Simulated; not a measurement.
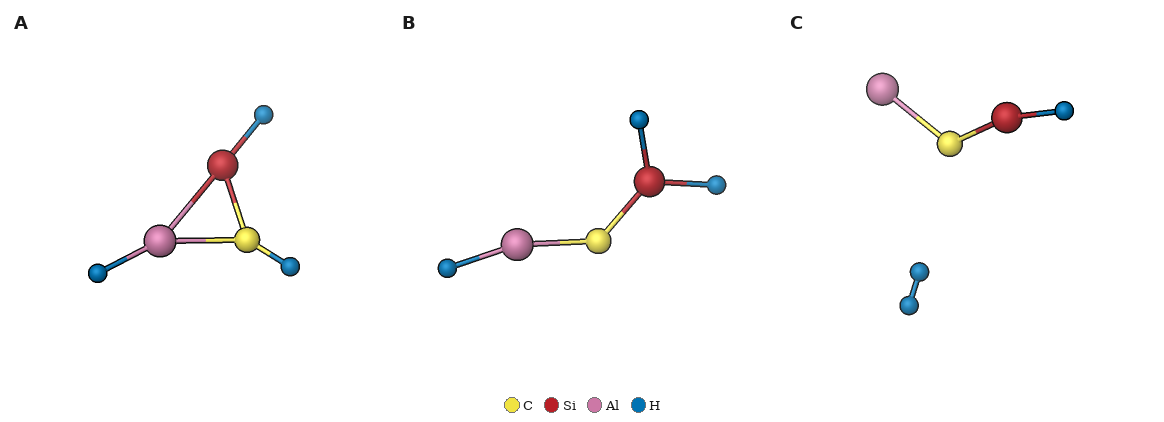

3 stationary structures of one formula. Geometries: PBE0-D4/def2-TZVP. Electronic energies: RHF-CCSD(T) (frozen core)/def2-TZVPP, without zero-point energy. No frequency run is at hand to confirm each as a minimum.

**Rank them by energy, lowest first.**

A is lowest (Cs); B lies 28.7 kcal/mol above it (Cs), C lies 56.0 kcal/mol above it (C1).

Cost: 3 timed runs behind this (CCSD(T)/def2-TZVPP; inputs of 6 atoms) took 6.5 to 14 s of wall time each, on 2 threads of Arm Neoverse V1. The hosts were shared, and the program was a development build.
